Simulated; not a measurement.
# CCH3 on Al(110), ontop start, 2x2 cell: work function, bands and core levels

Aim: how the adsorbate changes the work function, the valence spectrum and the core levels in CCH3 on Al(110), ontop start, 2x2 cell.

Main program and level: unnamed code; DFT, PBE, plane-wave PAW, default files, scalar-relativistic.

## (1) Starting point

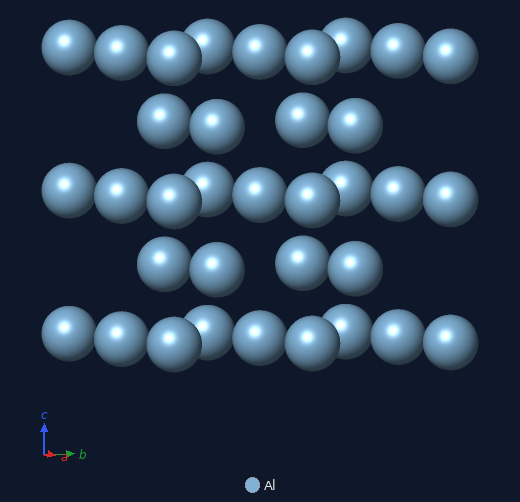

The cell as given, from the side, with the c axis up (aluminium light blue). 2×2×1 cells are drawn. Some periodic images of atoms are drawn too.

The cell holds 5 atoms: 5 Al. Its edges and angles: a = 4.040 Å, b = 2.857 Å, c = 20.713 Å, α = 90.0°, β = 90.0°, γ = 90.0°. It derives from Al. Vacuum lies along c.

## (2) The clean face

The clean face is the reference for what the added atoms change.

Contents of input.yaml:

```yaml
crystal:
  lattice:
    - [4.04, 0.0, 0.0]
    - [0.0, 2.856711396, 0.0]
    - [0.0, 0.0, 20.713422792]
  atoms:
    - { symbol: Al, position: [0.0, 0.0, 0.637915951] }
    - { symbol: Al, position: [0.5, 0.5, 0.568957975] }
    - { symbol: Al, position: [0.0, 0.0, 0.5] }
    - { symbol: Al, position: [0.5, 0.5, 0.431042025] }
    - { symbol: Al, position: [0.0, 0.0, 0.362084049] }
kpoints:
  mp_grid: { grid: [10, 14, 1] }
scf:
  occupations: { method: fermi_dirac, width: 0.05 }
  n_extra_bands: 12
hamiltonian:
  xc: pbe
  pseudopotentials: { kind: paw }
output:
  forces: true
  write_potential: true
  volumetric_format: []
  dos:
    projected: true
    de: 0.05
    e_range: [-30, 12]
    method: { smearing: { sigma: 0.1, scheme: gaussian } }
efield:
  axis: 3
  dipole_correction: true
relax:
  f_tol: 0.03
  max_steps: 50
  constraints: [{ sites: [2, 3, 4] }]
```

Command:

```bash
dft run input.yaml --threads 4 --pin off --max-ram 12288MiB --backend cpu --events-out ev --progress --plain --runs-dir out
```

Numbers of over 12 decimals in the logs are rounded to 6 here.

The log of the run:

```text
scf.n_extra_bands = 12 over 8 filled bands (N_el = 15.0): the run solves 20 bands
Engine: dft, x86_64-unknown-linux-gnu
Pseudopotentials: kind: paw
Pseudopotential: Al, paw, valence charge 3, recommended cutoff 420 eV (normal), Al.paw
Functional definition: PBE
  parameter kappa = 0.804
  parameter beta = 0.066725
  exchange = pbe_x(kappa = kappa, mu = beta*pi^2/3)
  correlation = pbe_c(beta = beta)
Crystal: 5 atoms, lattice volume = 239.056 Å³
Basis set: ecut = 420 eV, 4701 PW (Γ), exchange–correlation on 60×40×288 points (8 copies of the dense FFT grid, shifted against one another)
Bands: 20, of which v1, the nominal top of the filled ones, is band 8 counted from 1 (7 counted from 0)
Symmetry: 4 space group operations
k-points: 48 of 140
Non-local potential: Al, projectors of the file, l = 0: 2, l = 1: 2, l = 2: 1
PAW form: soft (Blöchl's): semilocal exchange-correlation on the pseudo side does not see the compensation charge
PAW one-centre angular grid: Al, 110 points (default); XC on 64 Gauss nodes
Initial density: superposition of atomic densities (neutral atoms: chi_scale 0, normalization atom), corrected by the library's trained network
Initial wavefunctions: pseudopotential atomic-orbital guess
Functional: x = pbe(κ = 0.804, μ = 0.219515), c = pbe(β = 0.066725)
SCF iter   1: F=—  HF=-2686.119539 eV  |F-HF|=—  |Δ(HF+E_count)|=         —  Δρ=1.16e-3  dr2=7.16e-3  ethr=1.77e-3  p=0.000 e·Å  D=2.99e-14 V/Å  ΔV_dip=-0.00 eV  dr2_dipole=3.52e-9  V_vac-E_F(+/−)=3.93/3.93 eV  ⟨swp⟩=8.6  Hψ=6964  notcnv=0  defer=47
efield: sawtooth ramp at fractional position 0.9500 (placed from the atoms, in the widest stretch of the axis that holds none; the zero of the levels goes with the place), width 0.1000; the density the first Hamiltonian is built on has a dipole p = 0.000 e·Å; the dipole correction subtracts the counter field D = 2.99e-14 V/Å, which shifts the + side's vacuum level by -0.00 eV against the − side's; the planar-averaged density in the ramp window peaks in size at 6.9e-5 e/Å³
preconditioner: auto → LDOS  [metal: Δε(μ)=0.082 eV  Ē_g=8.169 eV  σ=0.050 eV  W_gap=0.37  n_scr=20 (ndim 8)  ℏωp=9.3 eV  f_vac=0.499  D(μ)=1.21/eV (n_scr^D=6)  β→1.0]
SCF iter   2: F=—  HF=-2686.120031 eV  |F-HF|=—  |Δ(HF+E_count)|=   4.92e-4  Δρ=3.15e-4  dr2=1.13e-3  ethr=4.77e-5  p=0.000 e·Å  D=2.53e-6 V/Å  ΔV_dip=-0.00 eV  dr2_dipole=2.11e-8  V_vac-E_F(+/−)=3.91/3.91 eV  ⟨swp⟩=3.1  Hψ=2027  notcnv=0  defer=195
SCF iter   3: F=—  HF=-2686.120002 eV  |F-HF|=—  |Δ(HF+E_count)|=   2.91e-5  Δρ=1.07e-4  dr2=3.22e-4  ethr=7.50e-6  p=0.000 e·Å  D=3.58e-6 V/Å  ΔV_dip=-0.00 eV  dr2_dipole=6.91e-9  V_vac-E_F(+/−)=3.94/3.94 eV  ⟨swp⟩=1.9  Hψ=959  notcnv=0  defer=195
iter 4 did not close the SCF: its close was put off for the readings that it lacked (scf_convergence_deferred on its scf_iter line)
SCF iter   4: F=-2686.119968 eV  HF=-2686.119979 eV  |F-HF|=1.07e-5  |Δ(HF+E_count)|=   2.34e-5  Δρ=4.16e-5  dr2=1.68e-5  ethr=2.15e-6  p=0.000 e·Å  D=1.83e-7 V/Å  ΔV_dip=-0.00 eV  dr2_dipole=4.36e-10  V_vac-E_F(+/−)=3.93/3.93 eV  ⟨swp⟩=1.5  Hψ=871  notcnv=0  defer=195
iter 5 did not close the SCF: its close was put off for the readings that it lacked (scf_convergence_deferred on its scf_iter line)
SCF iter   5: F=-2686.119977 eV  HF=-2686.119977 eV  |F-HF|=2.89e-7  |Δ(HF+E_count)|=   1.55e-6  Δρ=1.11e-5  dr2=8.88e-7  ethr=1.12e-7  p=-0.000 e·Å  D=-7.28e-8 V/Å  ΔV_dip=0.00 eV  dr2_dipole=8.91e-13  V_vac-E_F(+/−)=3.93/3.93 eV  ⟨swp⟩=2.0  Hψ=983  notcnv=0  defer=195
SCF iter   6: F=-2686.119977 eV  HF=-2686.119977 eV  |F-HF|=8.59e-9  |Δ(HF+E_count)|=   1.55e-7  Δρ=1.70e-6  dr2=2.52e-8  ethr=5.92e-9  p=0.000 e·Å  D=1.47e-8 V/Å  ΔV_dip=-0.00 eV  dr2_dipole=2.36e-11  V_vac-E_F(+/−)=3.93/3.93 eV  ⟨swp⟩=13.7  Hψ=6765  notcnv=0
SCF 1 converged in 6 iterations: F = -2686.119977 eV  dr2 = 2.52e-8
  greatest PAW one-centre occupation: 0.486 electrons in one spin orbital (limit 2), on the Al atom at site 0 (counted from 0), in its partial waves of l = 0
relax step   1: F+E_penalty+E_count = -2686.11997722 eV  Δ(F+E_penalty+E_count) = +0.000e0 eV  max|allowed force component| = 2.312e-1 eV/Å  Δτ_max = 0.0000 Å  (6 SCF iters, dr2 threshold 2.25e-5 eV, accepted)
Initial density: handed on by an earlier stage of this run
Initial wavefunctions: those handed on with the density
iter 1 solved again at ethr=8.52e-5 eV; its pass at ethr=3.10e-3 eV (dr2=1.28e-2 eV) is discarded
SCF iter   1: F=—  HF=-2686.130650 eV  |F-HF|=—  |Δ(HF+E_count)|=         —  Δρ=1.25e-3  dr2=1.80e-2  ethr=8.52e-5  p=0.000 e·Å  D=6.49e-9 V/Å  ΔV_dip=-0.00 eV  dr2_dipole=3.64e-4  V_vac-E_F(+/−)=3.95/3.95 eV  ⟨swp⟩=2.2  Hψ=4997  notcnv=0  defer=211
efield: sawtooth ramp at fractional position 0.9500 (handed on by an earlier solve), width 0.1000; the density the first Hamiltonian is built on has a dipole p = 0.000 e·Å; the dipole correction subtracts the counter field D = 6.49e-9 V/Å, which shifts the + side's vacuum level by -0.00 eV against the − side's; the planar-averaged density in the ramp window peaks in size at 1.9e-6 e/Å³
eigensolver tolerance schedule calibrated: the retry pair's looser diagonalisation under-reported the residual by θ = 0.29 (0.19/decade); ethr = c·dr2/N_el runs at the constant in force after the calibration composes with the one it found (an armed cap, an earlier calibration), c = 2.9e-2
preconditioner: auto → LDOS  [metal: Δε(μ)=0.035 eV  Ē_g=8.217 eV  σ=0.050 eV  W_gap=0.17  n_scr=20 (ndim 8)  ℏωp=9.3 eV  f_vac=0.505  D(μ)=1.21/eV (n_scr^D=6)  β→1.0]
SCF iter   2: F=—  HF=-2686.129950 eV  |F-HF|=—  |Δ(HF+E_count)|=   7.00e-4  Δρ=9.30e-4  dr2=1.38e-2  ethr=3.48e-5  p=0.004 e·Å  D=3.35e-3 V/Å  ΔV_dip=-0.07 eV  dr2_dipole=3.40e-5  V_vac-E_F(+/−)=3.86/3.93 eV  ⟨swp⟩=2.1  Hψ=1500  notcnv=0  defer=211
SCF iter   3: F=—  HF=-2686.127579 eV  |F-HF|=—  |Δ(HF+E_count)|=   2.37e-3  Δρ=1.44e-4  dr2=3.76e-4  ethr=2.67e-5  p=-0.002 e·Å  D=-1.15e-3 V/Å  ΔV_dip=0.02 eV  dr2_dipole=1.05e-4  V_vac-E_F(+/−)=3.96/3.94 eV  ⟨swp⟩=2.4  Hψ=1300  notcnv=0  defer=211
SCF iter   4: F=—  HF=-2686.127764 eV  |F-HF|=—  |Δ(HF+E_count)|=   1.85e-4  Δρ=4.88e-5  dr2=3.88e-5  ethr=7.25e-7  p=-0.001 e·Å  D=-4.56e-4 V/Å  ΔV_dip=0.01 eV  dr2_dipole=1.78e-5  V_vac-E_F(+/−)=3.95/3.94 eV  ⟨swp⟩=2.4  Hψ=1279  notcnv=0  defer=211
SCF iter   5: F=-2686.127766 eV  HF=-2686.127766 eV  |F-HF|=2.83e-7  |Δ(HF+E_count)|=   1.84e-6  Δρ=9.88e-6  dr2=4.35e-7  ethr=6.45e-9  p=-0.001 e·Å  D=-7.66e-4 V/Å  ΔV_dip=0.02 eV  dr2_dipole=2.10e-10  V_vac-E_F(+/−)=3.96/3.94 eV  ⟨swp⟩=14.7  Hψ=7005  notcnv=0
SCF 2 converged in 5 iterations: F = -2686.127766 eV  dr2 = 4.35e-7
  greatest PAW one-centre occupation: 0.486 electrons in one spin orbital (limit 2), on the Al atom at site 4 (counted from 0), in its partial waves of l = 0
relax step   2: F+E_penalty+E_count = -2686.12776637 eV  Δ(F+E_penalty+E_count) = -7.789e-3 eV  max|allowed force component| = 7.217e-2 eV/Å  Δτ_max = 0.1059 Å  (5 SCF iters, dr2 threshold 3.34e-6 eV, accepted)
SCF iter   1: F=—  HF=-2686.129498 eV  |F-HF|=—  |Δ(HF+E_count)|=         —  Δρ=3.89e-4  dr2=1.83e-3  ethr=1.05e-4  p=-0.001 e·Å  D=-7.66e-4 V/Å  ΔV_dip=0.02 eV  dr2_dipole=4.94e-5  V_vac-E_F(+/−)=3.95/3.94 eV  ⟨swp⟩=2.9  Hψ=2610  notcnv=0  defer=206
efield: sawtooth ramp at fractional position 0.9500 (handed on by an earlier solve), width 0.1000; the density the first Hamiltonian is built on has a dipole p = -0.001 e·Å; the dipole correction subtracts the counter field D = -7.66e-4 V/Å, which shifts the + side's vacuum level by +0.02 eV against the − side's; the planar-averaged density in the ramp window peaks in size at 1.8e-6 e/Å³
preconditioner: auto → LDOS  [metal: Δε(μ)=0.084 eV  Ē_g=8.183 eV  σ=0.050 eV  W_gap=0.40  n_scr=20 (ndim 8)  ℏωp=9.3 eV  f_vac=0.502  D(μ)=1.20/eV (n_scr^D=6)  β→1.0]
SCF iter   2: F=—  HF=-2686.129416 eV  |F-HF|=—  |Δ(HF+E_count)|=   8.14e-5  Δρ=2.93e-4  dr2=1.80e-3  ethr=1.22e-5  p=-0.002 e·Å  D=-1.87e-3 V/Å  ΔV_dip=0.04 eV  dr2_dipole=4.84e-5  V_vac-E_F(+/−)=3.98/3.94 eV  ⟨swp⟩=2.5  Hψ=1768  notcnv=0  defer=206
SCF iter   3: F=—  HF=-2686.129140 eV  |F-HF|=—  |Δ(HF+E_count)|=   2.76e-4  Δρ=4.24e-5  dr2=3.10e-5  ethr=1.20e-5  p=-0.001 e·Å  D=-5.50e-4 V/Å  ΔV_dip=0.01 eV  dr2_dipole=7.82e-6  V_vac-E_F(+/−)=3.95/3.94 eV  ⟨swp⟩=1.9  Hψ=909  notcnv=0  defer=206
SCF iter   4: F=—  HF=-2686.129349 eV  |F-HF|=—  |Δ(HF+E_count)|=   2.09e-4  Δρ=2.29e-5  dr2=9.90e-6  ethr=2.07e-7  p=-0.001 e·Å  D=-6.30e-4 V/Å  ΔV_dip=0.01 eV  dr2_dipole=1.38e-6  V_vac-E_F(+/−)=3.95/3.94 eV  ⟨swp⟩=2.3  Hψ=1063  notcnv=0  defer=206
SCF iter   5: F=—  HF=-2686.129348 eV  |F-HF|=—  |Δ(HF+E_count)|=   1.23e-6  Δρ=6.53e-6  dr2=4.98e-7  ethr=6.60e-8  p=-0.001 e·Å  D=-6.02e-4 V/Å  ΔV_dip=0.01 eV  dr2_dipole=1.82e-8  V_vac-E_F(+/−)=3.95/3.94 eV  ⟨swp⟩=1.5  Hψ=862  notcnv=0  defer=206
SCF iter   6: F=-2686.129348 eV  HF=-2686.129348 eV  |F-HF|=1.70e-8  |Δ(HF+E_count)|=   7.66e-8  Δρ=1.76e-6  dr2=2.95e-8  ethr=6.67e-10  p=-0.001 e·Å  D=-5.95e-4 V/Å  ΔV_dip=0.01 eV  dr2_dipole=1.41e-9  V_vac-E_F(+/−)=3.95/3.94 eV  ⟨swp⟩=14.2  Hψ=6281  notcnv=0
SCF 3 converged in 6 iterations: F = -2686.129348 eV  dr2 = 2.95e-8
relax step   3: F+E_penalty+E_count = -2686.12934829 eV  Δ(F+E_penalty+E_count) = -1.582e-3 eV  max|allowed force component| = 9.191e-3 eV/Å  Δτ_max = 0.0261 Å  (6 SCF iters, accepted)
NSCF: frozen V_eff on 48 k-points
the search or the solves at the SCF's close seem to have found levels that the self-consistency loop had missed (the run counts 1). By its estimate they hold under 1e-12 electrons; where the run keeps them, the occupations were computed again with them
WARN: The output density's exchange-correlation potential varies sharply where the density is thin. Do not read a vacuum level from v_tot or v_xc, or from such a field of the output density. On a cell that repeats whose density bears no net charge and no dipole along the vacuum's axis use v_es (v_loc + v_h of the components); under efield.dipole_correction with no amplitude use v_es + v_field, which holds any externa [...]
SCF converged after 6 iterations
Free energy (F): -2686.129348 eV
Harris-Foulkes:  -2686.129348 eV  (|F-HF|=1.70e-8)
Internal energy: -2686.118474 eV  (E = F + TS)
E sigma→0 (E₀):  -2686.123911 eV
Entropy (-TS):   -0.010874 eV (-2.175 meV/atom)
Fermi energy:    0.254138 eV
Dipole field:    D = -0.000641 V/Å  (p = -0.000847 e·Å, saw-weighted, corrected)
Work function:   Φ+ = 3.9512 eV   Φ− = 3.9379 eV
Levels:          The Fermi level and band energies are counted from a zero that moves with the ramp; work functions are not
--- Per-component energies (eV) ---
  E_band       = -58.500524
  E_kinetic    = 107.408944
  E_local      = -2547.551005  (includes V_loc(G=0)·N_el)
  E_nonlocal   = 52.624563
  E_hartree    = 1243.384495
  E_xc         = -194.795620
  E_vxc        = -139.536821  (∫ρ·V_xc dr)
  E_paw        = -2336.535294  (= ΣΔE_a)
  E_vpaw       = -18.210691  (= ΣTr[D̂ρ^β])
  E_aug_tail   = -0.000011  (compensation charges beyond the density's cutoff)
  E_efield     = 0.000000  (sawtooth field / dipole correction)
  E_vefield    = -0.000167  (∫n·V_field dr)
  E_ewald      = 989.345453
  E_smearing   = -0.010874  (= −TS)
  E_closure    = -0.000000  (closes the sum)
  Σ components = -2686.129348   (vs F -2686.129348, Δ=0.00e0)
--- Forces (eV/Å), atoms counted from 1 ---
  atom   1  Al     0.00000000     0.00000000    -0.00053790
  atom   2  Al     0.00000000     0.00000000     0.00919120
  atom   3  Al     0.00000000     0.00000000    -0.15477723
  atom   4  Al     0.00000000     0.00000000    -0.07206202
  atom   5  Al     0.00000000     0.00000000     0.21816853
  max |Σ_I F_I| component: 1.74e-5 eV/Å
--- Band table (eV; the first three rows and the last of 48) ---
  k-point 0: bands = [... 4 lower, -2.2390, -0.8325, -0.6061, -0.5440, 0.9600, 1.9611, 2.2686, 3.5593, ... 8 higher]
  k-point 1: bands = [... 4 lower, -2.1544, -0.7464, -0.5216, -0.4605, 1.0451, 2.0457, 2.3444, 3.6160, ... 8 higher]
  k-point 2: bands = [... 4 lower, -1.9010, -0.5003, -0.2680, -0.2159, 1.2936, 2.2995, 2.4112, 2.5290, ... 8 higher]
  k-point 47: bands = [... 4 lower, -2.4293, -2.4273, -2.2389, -1.1171, -0.5273, 0.5844, 0.9245, 1.0878, ... 8 higher]
--- Relaxed structure (3 steps of the walk, 3 accepted, 0 SCFs on fresh bases) ---
  F+E_penalty+E_count = -2686.12934829 eV   max|allowed force component| = 9.191e-3 eV/Å
  atoms:
    - { symbol: Al, position: [0.0, 0.0, 0.634066] }
    - { symbol: Al, position: [0.5, 0.5, 0.568595] }
    - { symbol: Al, position: [0.0, 0.0, 0.5] }
    - { symbol: Al, position: [0.5, 0.5, 0.431042] }
    - { symbol: Al, position: [0.0, 0.0, 0.362084049] }
```

It took 6.1 s on 4 threads of Intel Xeon 6975P-C (Granite Rapids), shared host; peak memory 0.65 GiB; 23 s of CPU time.

Relaxation path:

```csv
step,energy less that of the first step (eV),largest force component (eV/Å)
1,0.0000,0.2312
2,-0.0078,0.0722
3,-0.0094,0.0092
```

The run keeps the 4 symmetry operations that it works with, so distortions that break them were not tested.

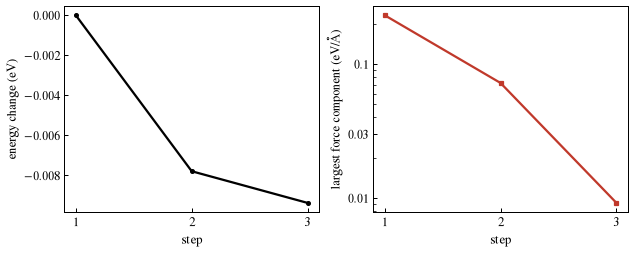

Energy and largest force along the relaxation.

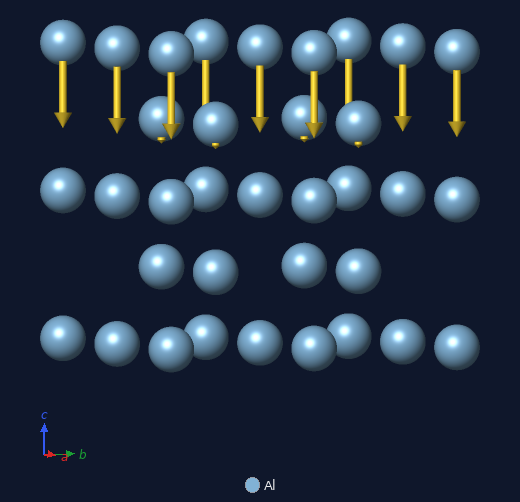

Displacements in the relaxation, exaggerated; the longest in the cell stands for 0.08 Å. 2×2×1 cells are drawn. Some periodic images of atoms are drawn too.

The atoms that moved most (Å):

```csv
atom,dx,dy,dz,length
Al1,0.000,0.000,-0.080,0.080
Al2,0.000,0.000,-0.008,0.008
```

The relaxed structure:

```cif
data_structure
_symmetry_space_group_name_H-M 'P 1'
_symmetry_Int_Tables_number 1
_cell_length_a 4.0400
_cell_length_b 2.8567
_cell_length_c 20.7134
_cell_angle_alpha 90.000
_cell_angle_beta 90.000
_cell_angle_gamma 90.000
_cell_volume 239.06
loop_
_atom_site_label
_atom_site_type_symbol
_atom_site_fract_x
_atom_site_fract_y
_atom_site_fract_z
_atom_site_occupancy
Al1 Al 0.00000 0.00000 0.63407 1
Al2 Al 0.50000 0.50000 0.56860 1
Al3 Al 0.00000 0.00000 0.50000 1
Al4 Al 0.50000 0.50000 0.43104 1
Al5 Al 0.00000 0.00000 0.36208 1
```

This step gave:

| Quantity | Value |
| --- | --- |
| free energy | -2686.1293 eV |
| energy at zero smearing | -2686.1239 eV |
| smearing term TS | 0.01087 eV |
| Fermi energy | 0.2541 eV |
| symmetry operations | 4 |
| zero of energy | Fermi level |
| share of occupied states in no projected shell | 0.0158 of the occupied states in the window |
| DOS at the Fermi level | 1.192 states/eV/cell |
| work function, upper face | 3.951 eV |
| work function, lower face | 3.938 eV |

The DOS has structure finer than the step of the table below, so its rows give means over 1 eV, whole bins alone (the curve runs from -12.4 to 5.72 eV). Peaks (eV: height): total -3.2: 2.92, -1.8: 2.68, 0.5: 3.32, 1.1: 3.38, 2.1: 3.90, 4.5: 4.38, 5.3: 5.05; Al 3p 0.5: 2.26, 1.1: 2.27, 2.0: 2.81, 3.0: 2.24, 3.4: 2.22, 4.0: 2.32, 4.5: 2.33; Al 3s -4.9: 0.975, -4.2: 0.858, -3.5: 0.871, -3.2: 0.919, 0.2: 0.877, 0.5: 0.883, 1.1: 0.917.

DOS against E, zero at the Fermi level; means over each step; values in states/eV/cell:

```csv
E (eV),total,Al 3p,Al 3s
-11,0.0788,0.0190,0.0597
-10,0.495,0.228,0.266
-9,0.653,0.376,0.276
-8,1.01,0.617,0.389
-7,1.06,0.683,0.369
-6,1.41,0.867,0.533
-5,1.62,0.965,0.644
-4,1.37,0.847,0.506
-3,2.24,1.55,0.654
-2,2.12,1.61,0.469
-1,2.03,1.39,0.570
0,2.27,1.50,0.661
1,2.73,1.84,0.729
2,2.79,1.96,0.562
3,2.80,1.81,0.558
4,3.69,2.02,0.577
5,4.34,1.89,0.486
```

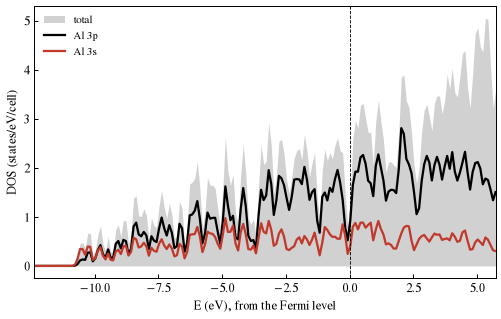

DOS against E.

Maxima picked by a test of local sharpness, so broad peaks and shoulders can be missing; peaks within 0.45 eV of a curve's cut are left out. Valence peaks, by row:

```csv
photon energy (eV),binding energy (eV),height (% of the maximum within 13 eV),main shell,its share (%)
21.2,10.2,35.73,Al 3s,92.48
21.2,8.3,58.49,Al 3s,85.4
21.2,7.35,57.41,Al 3s,83.27
21.2,5.95,81.81,Al 3s,84.4
21.2,4.75,93.73,Al 3s,85.36
21.2,3.2,100,Al 3s,80.2
21.2,1.75,85.51,Al 3s,73.68
21.2,0.7,93.98,Al 3s,78
150,9.9,26.34,Al 3s,64.36
150,8.25,51.08,Al 3s,53.93
150,7.3,52.9,Al 3p,50.03
150,5.95,73.38,Al 3s,52.26
150,4.75,82.11,Al 3s,54.07
150,3.1,100,Al 3p,56.36
150,1.85,98.09,Al 3p,64.71
150,0.65,98.07,Al 3p,58.68
1487,10.2,37.38,Al 3s,95
1487,8.3,59.66,Al 3s,90
1487,7.35,58.08,Al 3s,88.44
1487,5.95,83.05,Al 3s,89.26
1487,4.75,95.51,Al 3s,89.97
1487,3.2,100,Al 3s,86.21
1487,1.75,83.24,Al 3s,81.17
1487,0.7,93.15,Al 3s,84.57
5415,10.2,40.19,Al 3s,98.87
5415,8.3,61.6,Al 3s,97.65
5415,7.35,59.18,Al 3s,97.24
5415,5.95,85.23,Al 3s,97.46
5415,4.75,98.61,Al 3s,97.64
5415,3.25,100,Al 3s,96.73
5415,1.7,79.59,Al 3s,95.29
5415,0.7,91.78,Al 3s,96.2
```

The planar mean, electrostatic potential oscillates, so the rows of the table below give means over windows of 1 Å about each position, cut where the curve ends. Its maxima inside the range that stand out by 2 % of the span (Å: eV): 8.9: -4.24, 10.4: -4.28, 11.8: -4.38. Its minima: 8.2: -5.26, 9.6: -5.28, 11.1: -5.35, 12.5: -5.78.

From the Fermi level. The planar mean, electrostatic potential by z; means over each step:

```csv
z (Å),"planar mean, electrostatic potential (eV)"
0,3.94
1,3.94
2,3.94
3,3.94
4,3.93
5,3.84
6,2.87
7,-1.98
8,-4.72
9,-4.54
10,-4.75
11,-4.95
12,-4.91
13,-4.35
14,0.0446
15,3.50
16,3.91
17,3.95
18,3.95
19,3.95
20,3.95
```

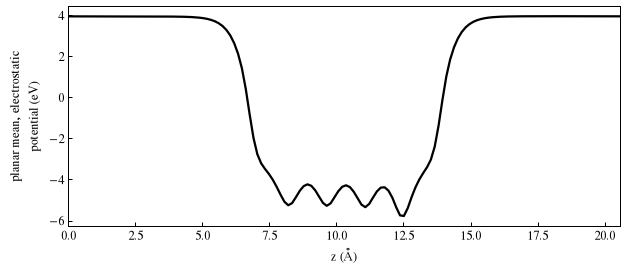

Planar mean, electrostatic potential against z.

The spectra weight each projected shell by its atomic cross section (Dirac–Hartree–Slater) and angular factor, for linear light with the analyser at 0° from the polarisation. Broadening, on top of any smearing of the DOS itself: a Gaussian of 0.6 eV and a Lorentzian of 0.05 eV plus 0 times the binding energy (full widths), Fermi edge at 77 K. Each atom is damped by exp[−depth/(λ cos θ)], θ = 0° from the normal, λ from the universal curve. Curves are cut 10 eV under the photon energy, above any shell that the free atom's threshold puts out of reach, or at the lower edge of the window: 11.2 eV at 21.2 eV, 12.4 eV at 150 eV, 12.4 eV at 1486.7 eV and 12.4 eV at 5414.7 eV. Dipole terms alone, which is rough above 3 keV; no background, satellites or final-state effects.

(Continued in part 2 of 5.)

[Logs are printed without paths, hosts, clocks, repeated set-up lines and the standing remarks that a program may print on its own settings, such as how far it seeks lower states.]

[Hosts, paths, dates, database ids (printed as entryN), source tags and the programs' standing remarks are cut or masked in the printed files.]

[Maps of the electrostatic potential energy from the program leave out the sawtooth potential of an applied field or a dipole correction, so their vacuum need not be flat; work functions include it.]
